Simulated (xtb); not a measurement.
C3H10Cl2FNO2Si2: polarizability calculation

- system: C3H10Cl2FNO2Si2, SMILES CO[SiH](F)N(C)[Si](Cl)(Cl)OC
- method: PTB (xtb 6.7.1 later snapshot)

The geometry comes from this level: PBE0-D4/def2-TZVP.

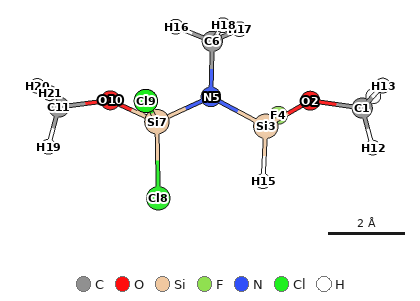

The structure (ball-and-stick view, seen at a tilt; atoms are numbered from 1 in the order of the input).

Key numbers

| quantity | value |
| --- | --- |
| outcome | converged |
| electrons treated | 68 |
| HOMO | −10.19 eV |
| LUMO | 2.69 eV |
| dipole moment | 0.80 D |
| hardware | 1 thread of Arm Neoverse V2, 24 GiB of memory available, shared host |
| peak memory | 0.073 GiB |

The input (mol.xyz)
```
21

C     -1.68980000     0.38930000    -3.63040000
O     -0.94580000     0.49770000    -2.43590000
Si    -0.86690000    -0.64560000    -1.28390000
F     -2.37140000    -1.05370000    -0.92640000
N     -0.12930000     0.06350000     0.08510000
C     -0.73050000     1.33880000     0.53130000
Si     1.26970000    -0.40500000     0.91830000
Cl     1.94320000    -2.21860000     0.27700000
Cl     2.79070000     0.94190000     0.63200000
O      0.93620000    -0.44960000     2.49910000
C      1.86980000    -0.63610000     3.54310000
H     -1.33200000    -0.44130000    -4.24830000
H     -1.56570000     1.31610000    -4.19190000
H     -2.75390000     0.24180000    -3.42380000
H     -0.18000000    -1.86710000    -1.72720000
H     -0.65940000     1.43260000     1.61600000
H     -1.78950000     1.36730000     0.26910000
H     -0.23700000     2.19380000     0.06400000
H      2.32580000    -1.62860000     3.48490000
H      1.33370000    -0.54800000     4.48820000
H      2.65760000     0.12180000     3.50640000
```

Run as:
```bash
xtb mol.xyz --ptb --alpha --chrg 0 -u 0 | tee xtb.out
```

The program's output
```
* xtb version 6.7.1
   ID    Z sym.   atoms
    1    6 C      1, 6, 11
    2    8 O      2, 10
    3   14 Si     3, 7
    4    9 F      4
    5    7 N      5
    6   17 Cl     8, 9
    7    1 H      12-21

           -------------------------------------------------
          |                Calculation Setup                |
           -------------------------------------------------

          program call               : xtb mol.xyz --ptb --alpha --chrg 0 -u 0
          coordinate file            : mol.xyz
          omp threads                :                     1

           -------------------------------------------------
          |                      P T B                      |
           -------------------------------------------------

                              @@@ @

          ...................................................
          :                      SETUP                      :
          :.................................................:
          :  # atomic orbitals                 193          :
          :  # shells                           85          :
          :  # electrons                        68          :
          :  # open shells                       0          :
          :  max. iterations                     2          :
          :  Hamiltonian                       PTB          :
          :  PC potential                    false          :
          :  electronic temp.          300.0000000     K    :
          :  -> integral cutoff          0.2500000E+02      :
          :  verbosity level                     2          :
          ...................................................

          --- Calculation progress: ---
              1st iteration...
              2nd iteration...
          --- Two-step SCF done. ---

           -------------------------------------------------
          |                Property Printout                |
           -------------------------------------------------

    * Orbital Energies and Occupations

         #    Occupation            Energy/Eh            Energy/eV
      -------------------------------------------------------------
         1        2.0000           -1.3457166             -36.6188
       ...           ...                  ...                  ...
        22        2.0000           -0.5301993             -14.4275
        23        2.0000           -0.5009410             -13.6313
        24        2.0000           -0.4822810             -13.1235
        25        2.0000           -0.4720544             -12.8453
        26        2.0000           -0.4657454             -12.6736
        27        2.0000           -0.4530033             -12.3268
        28        2.0000           -0.4488880             -12.2149
        29        2.0000           -0.4450696             -12.1110
        30        2.0000           -0.4403994             -11.9839
        31        2.0000           -0.4343221             -11.8185
        32        2.0000           -0.4278622             -11.6427
        33        2.0000           -0.4038938             -10.9905
        34        2.0000           -0.3743795             -10.1874 (HOMO)
        35                          0.0986783               2.6852 (LUMO)
        36                          0.1080846               2.9411
        37                          0.1303245               3.5463
        38                          0.1430081               3.8914
        39                          0.1644231               4.4742
        40                          0.1719392               4.6787
        41                          0.1816980               4.9443
        42                          0.1863351               5.0704
        43                          0.1960984               5.3361
        44                          0.2108678               5.7380
        45                          0.2192573               5.9663
       ...                                ...                  ...
       193                        235.1859601            6399.7357
      -------------------------------------------------------------
                  HL-Gap            0.4730578 Eh           12.8726 eV
             Fermi-level            0.0000000 Eh            0.0000 eV

    * Atomic partial charges (q)     Shell populations (p)
    ------------------------------------------------------------------------------------
      #  sym   q                     1          2          3          4          5
    ------------------------------------------------------------------------------------
      1  C    -0.09641               0.54015    0.26598    2.14470    0.79099    0.35460
      2  O    -0.27576               1.11157    0.37603    3.48059    1.25053    0.05704
      3  Si    0.78738               0.51961    0.12780    1.37599    0.33228    0.85694
      4  F    -0.32083               1.33372    0.47485    3.97868    1.52018    0.01339
      5  N    -0.31079               0.78834    0.33586    2.87290    1.24480    0.06890
      6  C    -0.13784               0.53686    0.26878    2.15928    0.84582    0.32710
      7  Si    0.60154               0.52658    0.11222    1.39123    0.43550    0.93293
      8  Cl   -0.11928               1.30995    0.51194    4.09064    1.16979    0.03696
      9  Cl   -0.12641               1.31437    0.51316    4.08272    1.17904    0.03712
     10  O    -0.27180               1.10844    0.37403    3.47387    1.25853    0.05692
     11  C    -0.09427               0.54031    0.26695    2.14121    0.79261    0.35319
     12  H     0.04340               0.68437    0.13937    0.13286
     13  H     0.05871               0.67937    0.13152    0.13040
     14  H     0.04798               0.68276    0.13705    0.13221
     15  H    -0.07544               0.77135    0.24658    0.05751
     16  H     0.04906               0.68088    0.13608    0.13398
     17  H     0.04752               0.68141    0.13678    0.13429
     18  H     0.04400               0.68239    0.13927    0.13435
     19  H     0.04594               0.68283    0.13884    0.13240
     20  H     0.06144               0.67798    0.13087    0.12970
     21  H     0.04186               0.68363    0.14048    0.13403
    ------------------------------------------------------------------------------------
      total:   0.00000

Wiberg/Mayer (AO) data.
largest (>0.10) Wiberg bond orders for each atom

 ---------------------------------------------------------------------------
     #   Z sym  total        # sym  WBO       # sym  WBO       # sym  WBO
 ---------------------------------------------------------------------------
     1   6      3.982 --    12      0.998    14      0.997    13      0.990
                             2      0.965
     2   8      2.075 --     3      1.042     1      0.965
     3  14      3.869 --     5      1.048     2      1.042     4      0.952
                            15      0.883
     4   9      1.025 --     3      0.952
     5   7      3.137 --     7      1.106     3      1.048     6      0.968
     6   6      4.070 --    17      1.019    16      1.014    18      1.010
                             5      0.968
     7  14      4.032 --     5      1.106    10      1.080     8      0.942
                             9      0.903
     8  17      1.037 --     7      0.942
     9  17      1.002 --     7      0.903
    10   8      2.118 --     7      1.080    11      0.966
    11   6      3.997 --    21      0.997    19      0.995    20      0.988
                            10      0.966
    12   1      1.023 --     1      0.998
    13   1      1.005 --     1      0.990
    14   1      1.016 --     1      0.997
    15   1      1.054 --     3      0.883
    16   1      1.018 --     6      1.014
    17   1      1.023 --     6      1.019
    18   1      1.026 --     6      1.010
    19   1      1.019 --    11      0.995
    20   1      1.003 --    11      0.988
    21   1      1.022 --    11      0.997
 ---------------------------------------------------------------------------

Topologies differ in total number of bonds
Writing topology from bond orders to xtbtopo.mol

 --------------------------------------
    Molecular dipole moment (a.u.)
    X        Y        Z
 --------------------------------------
   -0.0966   0.2947   0.0575
 --------------------------------------
    Total dipole moment (a.u. / Debye):
    0.3154   0.8018

 --------------------------------------
    Molecular quadrupole tensor: (a.u.)
         X         Y         Z
    X   -5.7493
    Y   -7.5649   -4.2487
    Z   11.4186    0.3852    9.9980

 --------------------------------------
    Numerical polarizability tensor: (a.u.)
         X         Y         Z
    X  100.6349   -1.7195    6.5683
    Y   -1.7195  103.2883    1.7631
    Z    6.5683    1.7631  104.6852
 --------------------------------------
    Total isotropic dipole polarizability (a.u. / Å³):
  102.8695  15.2437

------------------------------------------------------------------------
------------------------------------------------------------------------
 total:
 *  cpu-time:     0 d,  0 h,  0 min,  0.177 sec
 * ratio c/w:     1.000 speedup
 SCF:
 *  cpu-time:     0 d,  0 h,  0 min,  0.175 sec
 * ratio c/w:     1.000 speedup
```

Standard error
```
normal termination of xtb
```
